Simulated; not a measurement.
# Li2O (111) on Mg(0001): work function and capacitance, part 3 of 6

How does Li2O (111) on Mg(0001) act as a gate dielectric or work-function layer?

Plane-wave DFT, PBE-D3(BJ), built-in PAW.

So far, work function, upper face (eV): step 2 (the bare metal) 3.77; step 3 (7 atoms, units 1) 3.20.

## Step 7: Field on, atoms free, 7 atoms, units 1, field 0.1 V/Å

This step: plane-wave DFT, PBE-D3(BJ), built-in PAW.

Now the atoms may follow the field. A weak field makes forces of meV/Å to tens of meV/Å, so the force tolerance is set well below the usual one.

File input.yaml:

```yaml
crystal:
  lattice:
    - [3.2668333279, -2.9e-09, 0.0]
    - [-1.6334166614, 2.8291606533, 0.0]
    - [0.0, 0.0, 29.8687185096]
  atoms:
    - { symbol: Mg, position: [0.3333333333, 0.6666666667, 0.3013185851] }
    - { symbol: Mg, position: [0.0, 0.0, 0.3873678006] }
    - { symbol: Mg, position: [0.3333333333, 0.6666666667, 0.4711619952] }
    - { symbol: Mg, position: [0.0, 0.0, 0.5557965679] }
    - { symbol: Li, position: [0.0, 0.0, 0.6623771274] }
    - { symbol: O, position: [0.6666666667, 0.3333333333, 0.6839980045] }
    - { symbol: Li, position: [0.3333333333, 0.6666666667, 0.7042794202] }
kpoints:
  mp_grid: { grid: [12, 12, 1] }
hamiltonian:
  xc: pbe
  dispersion: d3bj
scf:
  occupations: { method: fermi_dirac, width: 0.1 }
  convergence: { dr2_threshold: 1.0e-10 }
efield:
  axis: 3
  dipole_correction: true
  ramp_position: 0.97
  ramp_width: 0.06
  amplitude: 0.1
relax:
  f_tol: 0.001
  max_steps: 60
  constraints: [{ sites: [0, 1] }]
output:
  write_potential: true
  write_density: true
  volumetric_format: npy
```

Launch:

```
$ dft run input.yaml --threads 4 --pin off --max-ram 8192MiB --backend cpu --events-out ev --progress --plain --runs-dir out
```

Numbers of over 12 decimals in the logs are rounded to 6 here.

Output:

```text
[...]
Crystal: 7 atoms, lattice volume = 276.059 Å³
Basis set: ecut = 420 eV, 5511 PW (Γ), exchange–correlation on 48×48×400 points (8 copies of the dense FFT grid, shifted against one another)
Bands: 33, of which v1, the nominal top of the filled ones, is band 26 counted from 1 (25 counted from 0)
Symmetry: 6 space group operations
[...]
k-points: 19 of 144 (time reversal used)
[...]
SCF iter   1: F=—  HF=-8680.455079 eV  |F-HF|=—  |Δ(HF+E_count)|=         —  Δρ=5.68e-2  dr2=3.59e1  ethr=3.10e-3  p=0.077 e·Å  D=5.04e-2 V/Å  ΔV_dip=-1.51 eV  dr2_dipole=1.37e1  V_vac-E_F(+/−)=5.75/4.51 eV  ⟨swp⟩=9.9  Hψ=3424  notcnv=0
[...]
SCF iter  13: F=-8675.150376 eV  HF=-8675.150376 eV  |F-HF|=2.18e-11  |Δ(HF+E_count)|=  4.73e-11  Δρ=5.89e-8  dr2=1.29e-11  ethr=1.00e-12  p=0.102 e·Å  D=6.70e-2 V/Å  ΔV_dip=-2.00 eV  dr2_dipole=3.92e-13  V_vac-E_F(+/−)=3.89/3.15 eV  ⟨swp⟩=6.9  Hψ=2825  notcnv=0
SCF 1 converged in 13 iterations: F = -8675.150376 eV  dr2 = 1.29e-11
[...]
relax step   1: F+E_penalty+E_count = -8675.15037596 eV  Δ(F+E_penalty+E_count) = +0.000e0 eV  max|allowed force component| = 3.911e-2 eV/Å  Δτ_max = 0.0000 Å  (13 SCF iters, accepted)
[...]
SCF iter   8: F=-8675.150487 eV  HF=-8675.150487 eV  |F-HF|=1.27e-11  |Δ(HF+E_count)|=  1.18e-10  Δρ=5.54e-8  dr2=5.23e-12  ethr=1.00e-12  p=0.104 e·Å  D=6.81e-2 V/Å  ΔV_dip=-2.04 eV  dr2_dipole=9.81e-13  V_vac-E_F(+/−)=3.86/3.15 eV  ⟨swp⟩=7.0  Hψ=2869  notcnv=0
SCF 2 converged in 8 iterations: F = -8675.150487 eV  dr2 = 5.23e-12
relax step   2: F+E_penalty+E_count = -8675.15048708 eV  Δ(F+E_penalty+E_count) = -1.111e-4 eV  max|allowed force component| = 1.102e-2 eV/Å  Δτ_max = 0.0074 Å  (8 SCF iters, accepted)
SCF iter   1: F=—  HF=-8675.150611 eV  |F-HF|=—  |Δ(HF+E_count)|=         —  Δρ=8.59e-5  dr2=8.19e-5  ethr=1.66e-6  p=0.104 e·Å  D=6.81e-2 V/Å  ΔV_dip=-2.04 eV  dr2_dipole=6.18e-6  V_vac-E_F(+/−)=3.86/3.15 eV  ⟨swp⟩=3.2  Hψ=1075  notcnv=0  defer=3
[...]
SCF iter   7: F=-8675.150497 eV  HF=-8675.150497 eV  |F-HF|=2.91e-11  |Δ(HF+E_count)|=  4.31e-10  Δρ=5.48e-8  dr2=1.68e-11  ethr=1.00e-12  p=0.105 e·Å  D=6.86e-2 V/Å  ΔV_dip=-2.05 eV  dr2_dipole=7.92e-14  V_vac-E_F(+/−)=3.85/3.15 eV  ⟨swp⟩=5.7  Hψ=2932  notcnv=0
SCF 3 converged in 7 iterations: F = -8675.150497 eV  dr2 = 1.68e-11
relax step   3: F+E_penalty+E_count = -8675.15049698 eV  Δ(F+E_penalty+E_count) = -9.904e-6 eV  max|allowed force component| = 3.800e-4 eV/Å  Δτ_max = 0.0024 Å  (7 SCF iters, accepted)
[...]
SCF converged after 7 iterations
Free energy (F): -8675.150497 eV
[...]
Internal energy: -8675.072919 eV  (E = F + TS)
E sigma→0 (E₀):  -8675.111708 eV
Entropy (-TS):   -0.077578 eV (-11.083 meV/atom)
Fermi energy:    0.229211 eV
Dipole field:    D = 0.068557 V/Å  (p = 0.104590 e·Å, saw-weighted, corrected)
Work function:   not extracted (applied field tilts the vacuum); planar V_es + V_field profile in the machine report
[...]
--- Forces (eV/Å), atoms counted from 1 ---
  atom   1  Mg    -0.00000000    -0.00000000     0.03175682
  atom   2  Mg     0.00000000     0.00000000    -0.03149062
  atom   3  Mg    -0.00000000    -0.00000000     0.00012911
  atom   4  Mg     0.00000000     0.00000000    -0.00024756
  atom   5  Li     0.00000000     0.00000000    -0.00038001
  atom   6  O     -0.00000000    -0.00000000     0.00009720
  atom   7  Li    -0.00000000    -0.00000000     0.00013679
  max |Σ_I F_I| component: 1.73e-6 eV/Å
--- Band table (eV; the first three rows and the last of 19) ---
  k-point 0: bands = [... 22 lower, -2.5228, -1.7073, -0.6604, -0.6604, -0.4806, 1.6541, 2.6316, 3.2845, ... 3 higher]
  k-point 1: bands = [... 22 lower, -2.4137, -1.6379, -0.8091, -0.7142, -0.3639, 1.7783, 2.7509, 3.4020, ... 3 higher]
  k-point 2: bands = [... 22 lower, -2.1140, -1.4398, -1.1481, -0.8566, -0.0281, 2.1386, 3.1007, 3.7492, ... 3 higher]
  k-point 18: bands = [... 22 lower, -0.2685, -0.2532, -0.1851, 0.4748, 0.4982, 0.5737, 1.7767, 2.1439, ... 3 higher]
--- Relaxed structure (3 steps of the walk, 3 accepted, 0 SCFs on fresh bases) ---
  F+E_penalty+E_count = -8675.15049698 eV   max|allowed force component| = 3.800e-4 eV/Å
  atoms:
    - { symbol: Mg, position: [0.333333, 0.666667, 0.3013185851] }
    - { symbol: Mg, position: [3.172065784597145e-17, 2.832201593401848e-17, 0.387368] }
    - { symbol: Mg, position: [0.333333, 0.666667, 0.471175] }
    - { symbol: Mg, position: [3.172065784597145e-17, 2.832201593401848e-17, 0.555821] }
    - { symbol: Li, position: [3.172065784597144e-17, 2.832201593401847e-17, 0.662214] }
    - { symbol: O, position: [0.666667, 0.333333, 0.683670] }
    - { symbol: Li, position: [0.333333, 0.666667, 0.704162] }
```

Wall time 41 s (4 threads of Intel Xeon at 2.50GHz (Skylake/Cascade Lake), shared host); peak memory 0.6 GiB.

The steps of the relaxation:

```csv
step,energy less that of the first step (eV),largest force component (eV/Å)
1,0.0000,0.0391
2,-0.0001,0.0110
3,-0.0001,0.0004
```

The run keeps the 6 symmetry operations that it works with, so distortions that break them were not tested.

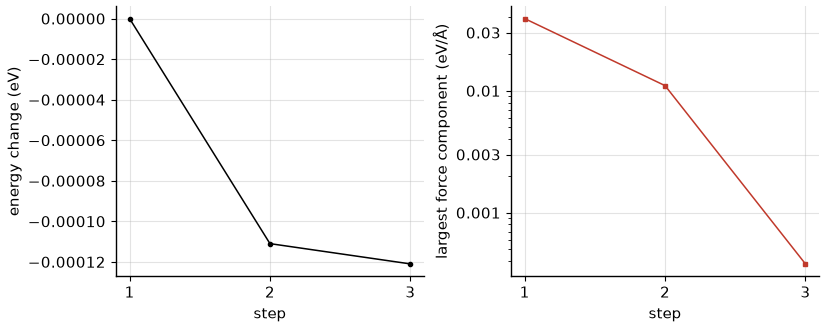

Energy and largest force along the relaxation.

Final coordinates:

```xyz
7
Lattice="3.2668 0.0000 0.0000 -1.6334 2.8292 0.0000 0.0000 0.0000 29.8687" Properties=species:S:1:pos:R:3
Mg    0.0000    1.8861    9.0000
Mg    0.0000    0.0000   11.5702
Mg    0.0000    1.8861   14.0734
Mg    0.0000    0.0000   16.6016
Li    0.0000    0.0000   19.7795
O     1.6334    0.9431   20.4203
Li    0.0000    1.8861   21.0324
```

This step gave:

```yaml
energy_at_zero_smearing: -8675.1117 eV
dipole_along_the_normal: 0.1046 e·Å
```

The relaxation took 3 steps and lowered the energy by 1.2e-4 eV; the largest force on the free atoms ends at 3.8e-4 eV/Å.

The dipole is 0.105 e·Å.

## Step 8: Field on, atoms free, 7 atoms, units 1, field -0.1 V/Å

The opposite sign, again from the field-free geometry; the difference of the two cancels what relaxes without a field.

Edit input.yaml of step 7 so:

```diff
@@ -26,3 +26,3 @@
   ramp_width: 0.06
-  amplitude: 0.1
+  amplitude: -0.1
 relax:
```

Output:

```text
[...]
Crystal: 7 atoms, lattice volume = 276.059 Å³
Basis set: ecut = 420 eV, 5511 PW (Γ), exchange–correlation on 48×48×400 points (8 copies of the dense FFT grid, shifted against one another)
Bands: 33, of which v1, the nominal top of the filled ones, is band 26 counted from 1 (25 counted from 0)
Symmetry: 6 space group operations
[...]
k-points: 19 of 144 (time reversal used)
[...]
SCF iter   1: F=—  HF=-8680.451556 eV  |F-HF|=—  |Δ(HF+E_count)|=         —  Δρ=5.68e-2  dr2=3.72e1  ethr=3.10e-3  p=-0.077 e·Å  D=-5.05e-2 V/Å  ΔV_dip=1.51 eV  dr2_dipole=1.47e1  V_vac-E_F(+/−)=4.55/5.79 eV  ⟨swp⟩=10.3  Hψ=3457  notcnv=0
[...]
SCF iter  13: F=-8675.144658 eV  HF=-8675.144658 eV  |F-HF|=9.64e-11  |Δ(HF+E_count)|=  9.09e-12  Δρ=4.97e-8  dr2=1.24e-11  ethr=1.00e-12  p=-0.045 e·Å  D=-2.95e-2 V/Å  ΔV_dip=0.88 eV  dr2_dipole=2.43e-13  V_vac-E_F(+/−)=2.45/4.32 eV  ⟨swp⟩=7.1  Hψ=2926  notcnv=0
SCF 1 converged in 13 iterations: F = -8675.144658 eV  dr2 = 1.24e-11
[...]
relax step   1: F+E_penalty+E_count = -8675.14465827 eV  Δ(F+E_penalty+E_count) = +0.000e0 eV  max|allowed force component| = 3.853e-2 eV/Å  Δτ_max = 0.0000 Å  (13 SCF iters, accepted)
[...]
SCF iter   8: F=-8675.144767 eV  HF=-8675.144767 eV  |F-HF|=2.18e-11  |Δ(HF+E_count)|=  3.27e-11  Δρ=4.13e-8  dr2=4.24e-12  ethr=1.00e-12  p=-0.047 e·Å  D=-3.06e-2 V/Å  ΔV_dip=0.91 eV  dr2_dipole=3.35e-14  V_vac-E_F(+/−)=2.48/4.32 eV  ⟨swp⟩=7.0  Hψ=2684  notcnv=0
SCF 2 converged in 8 iterations: F = -8675.144767 eV  dr2 = 4.24e-12
relax step   2: F+E_penalty+E_count = -8675.14476674 eV  Δ(F+E_penalty+E_count) = -1.085e-4 eV  max|allowed force component| = 1.101e-2 eV/Å  Δτ_max = 0.0087 Å  (8 SCF iters, accepted)
SCF iter   1: F=—  HF=-8675.144923 eV  |F-HF|=—  |Δ(HF+E_count)|=         —  Δρ=1.28e-4  dr2=1.80e-4  ethr=3.98e-6  p=-0.047 e·Å  D=-3.06e-2 V/Å  ΔV_dip=0.91 eV  dr2_dipole=6.18e-6  V_vac-E_F(+/−)=2.48/4.32 eV  ⟨swp⟩=2.7  Hψ=1078  notcnv=0  defer=3
[...]
SCF iter   7: F=-8675.144777 eV  HF=-8675.144777 eV  |F-HF|=1.27e-11  |Δ(HF+E_count)|=  1.55e-10  Δρ=5.52e-8  dr2=1.91e-11  ethr=1.00e-12  p=-0.047 e·Å  D=-3.10e-2 V/Å  ΔV_dip=0.93 eV  dr2_dipole=1.00e-13  V_vac-E_F(+/−)=2.50/4.32 eV  ⟨swp⟩=7.0  Hψ=2937  notcnv=0
SCF 3 converged in 7 iterations: F = -8675.144777 eV  dr2 = 1.91e-11
relax step   3: F+E_penalty+E_count = -8675.14477725 eV  Δ(F+E_penalty+E_count) = -1.051e-5 eV  max|allowed force component| = 5.149e-4 eV/Å  Δτ_max = 0.0035 Å  (7 SCF iters, accepted)
[...]
SCF converged after 7 iterations
Free energy (F): -8675.144777 eV
[...]
Internal energy: -8675.067376 eV  (E = F + TS)
E sigma→0 (E₀):  -8675.106077 eV
Entropy (-TS):   -0.077401 eV (-11.057 meV/atom)
Fermi energy:    0.280704 eV
Dipole field:    D = -0.031049 V/Å  (p = -0.047368 e·Å, saw-weighted, corrected)
Work function:   not extracted (applied field tilts the vacuum); planar V_es + V_field profile in the machine report
[...]
--- Forces (eV/Å), atoms counted from 1 ---
  atom   1  Mg    -0.00000000    -0.00000000     0.03068081
  atom   2  Mg     0.00000000     0.00000000    -0.03114445
  atom   3  Mg    -0.00000000    -0.00000000    -0.00019465
  atom   4  Mg     0.00000000     0.00000000     0.00038828
  atom   5  Li     0.00000000     0.00000000    -0.00003061
  atom   6  O     -0.00000000    -0.00000000    -0.00021219
  atom   7  Li     0.00000000    -0.00000000     0.00051492
  max |Σ_I F_I| component: 2.11e-6 eV/Å
--- Band table (eV; the first three rows and the last of 19) ---
  k-point 0: bands = [... 22 lower, -2.4809, -1.6967, -0.6655, -0.6655, -0.4337, 1.7083, 2.4173, 3.4293, ... 3 higher]
  k-point 1: bands = [... 22 lower, -2.3741, -1.6259, -0.8135, -0.7194, -0.3165, 1.8344, 2.5330, 3.5583, ... 3 higher]
  k-point 2: bands = [... 22 lower, -2.0837, -1.4219, -1.1506, -0.8618, 0.0225, 2.1991, 2.8758, 3.9364, ... 3 higher]
  k-point 18: bands = [... 22 lower, -0.2171, -0.2018, -0.1340, 0.5254, 0.5512, 0.6249, 1.8287, 2.1940, ... 3 higher]
--- Relaxed structure (3 steps of the walk, 3 accepted, 0 SCFs on fresh bases) ---
  F+E_penalty+E_count = -8675.14477725 eV   max|allowed force component| = 5.149e-4 eV/Å
  atoms:
    - { symbol: Mg, position: [0.333333, 0.666667, 0.3013185851] }
    - { symbol: Mg, position: [3.172065784597145e-17, 2.832201593401848e-17, 0.387368] }
    - { symbol: Mg, position: [0.333333, 0.666667, 0.471169] }
    - { symbol: Mg, position: [3.172065784597145e-17, 2.832201593401848e-17, 0.555800] }
    - { symbol: Li, position: [3.172065784597144e-17, 2.832201593401847e-17, 0.662604] }
    - { symbol: O, position: [0.666667, 0.333333, 0.684405] }
    - { symbol: Li, position: [0.333333, 0.666667, 0.704495] }
```

Elapsed: 39 s, on 4 threads; peak memory 0.6 GiB.

Step by step:

| step | energy less that of the first step (eV) | largest force component (eV/Å) |
| --- | --- | --- |
| 1 | 0.0000 | 0.0385 |
| 2 | -0.0001 | 0.0110 |
| 3 | -0.0001 | 0.0005 |

Forces are held to the 6 operations that the run works with; a distortion that breaks them can't arise in this run.

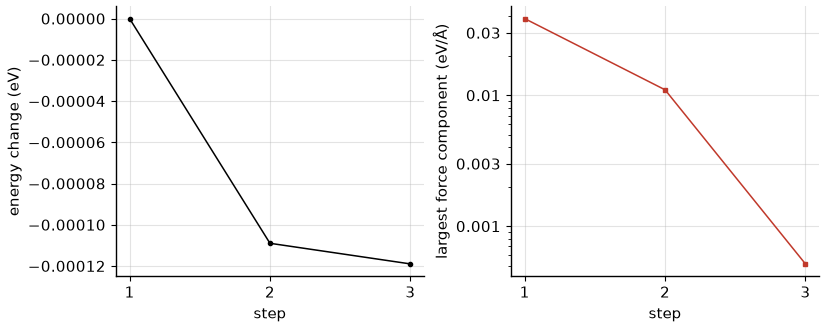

Energy and largest force along the relaxation.

The atoms that moved most (Å):

```csv
atom,dx,dy,dz,length
O6,0.000,0.000,0.012,0.012
Li5,0.000,0.000,0.007,0.007
Li7,0.000,0.000,0.006,0.006
```

This step gave:

| Item | Value |
| --- | --- |
| energy at zero smearing | -8675.1061 eV |
| dipole along the normal | -0.04737 e·Å |

The relaxation took 3 steps and lowered the energy by 1.2e-4 eV; the largest force on the free atoms ends at 5.2e-4 eV/Å.

The dipole is -0.0474 e·Å.

## Step 9: Response with the atoms relaxed

This step: plane-wave DFT, PBE-D3(BJ), built-in PAW; a film on a metal in a field, atoms relaxed.

The two relaxed runs give the static response.

This step gave:

| Quantity | Value |
| --- | --- |
| equivalent conductor thickness p/(ε₀AE) | 14.88 Å |
| vacuum-equivalent thickness | -0.8805 Å |
| film thickness | 4.441 Å |

Local field over the applied field, running mean. From the potentials at -0.1 and 0.1 V/Å; running mean over 2.57 and then 2.667 Å. Local field over applied field against z:

```csv
z (Å),local field over applied field
6,0.794
8,0.241
10,-2.3e-4
12,0.00118
14,0.00243
16,0.00169
18,-0.00446
20,0.218
22,0.434
24,0.911
```

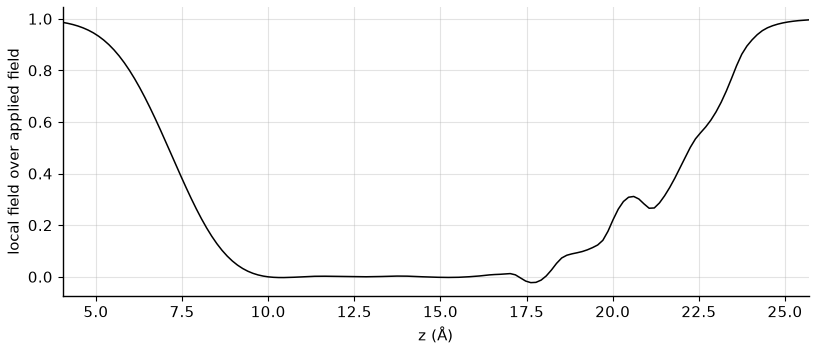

Local field over applied field against z.

From the metal's top layer to the film's top atom it is 4.4 Å, gap included. Seen from far outside, the potential is that of a bare conductor whose surface lies 0.88 Å over the top atom: the vacuum-equivalent thickness, -0.88 Å.

(Continued in part 4 of 6.)

[Logs are printed without paths, hosts, clocks, repeated set-up lines and the standing remarks that a program may print on its own settings, such as how far it seeks lower states.]

[Hosts, paths, dates, database ids (printed as entryN), source tags and the programs' standing remarks are cut or masked in the printed files.]

[Maps of the electrostatic potential energy from the program leave out the sawtooth potential of an applied field or a dipole correction, so their vacuum need not be flat; planar profiles and work functions include it.]
